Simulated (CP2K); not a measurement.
# Core excitations of 2-methylpyrimidine at the N K edge

2-methylpyrimidine (C₅H₆N₂) as a free molecule: its N 1s excitations, computed by linear-response time-dependent DFT in CP2K (PBE with 45 % exact exchange, aug-cc-pVDZ basis) at a relaxed geometry; the core level is corrected by the GW2X method. Each line is drawn as a Gaussian of 0.5 eV full width. The dashed line marks the ionisation threshold.

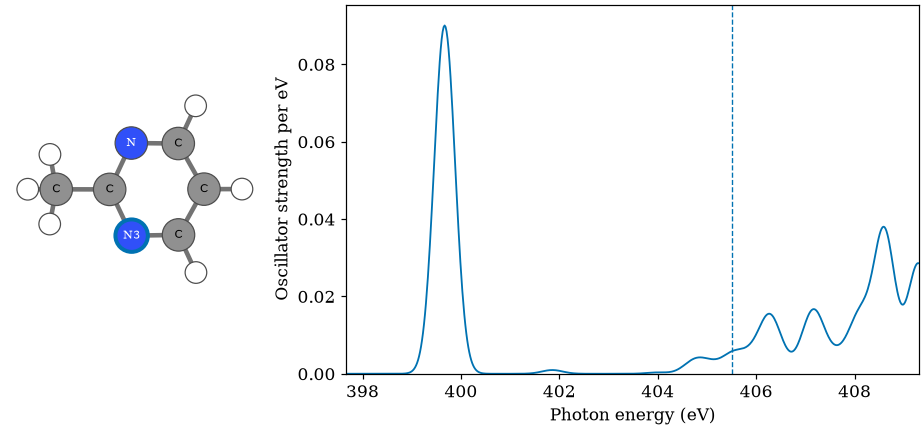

The first maximum lies at 399.7 eV, 5.8 eV below the threshold at 405.5 eV. N3 stands for two atoms with the same bonds; the curves are for one atom. N 1s lines computed in this way usually lie within about 1 eV of measured ones; vibrations are left out. Lines above the threshold stand for a continuum and depend on the basis set.

Cost of the run (CP2K, core-level spectrum, PBEh(45%), all-electron, C5H6N2, 13 atoms, basis aug-cc-pVDZ): 35 s of wall time on 2 threads of Arm Neoverse V1, shared host.
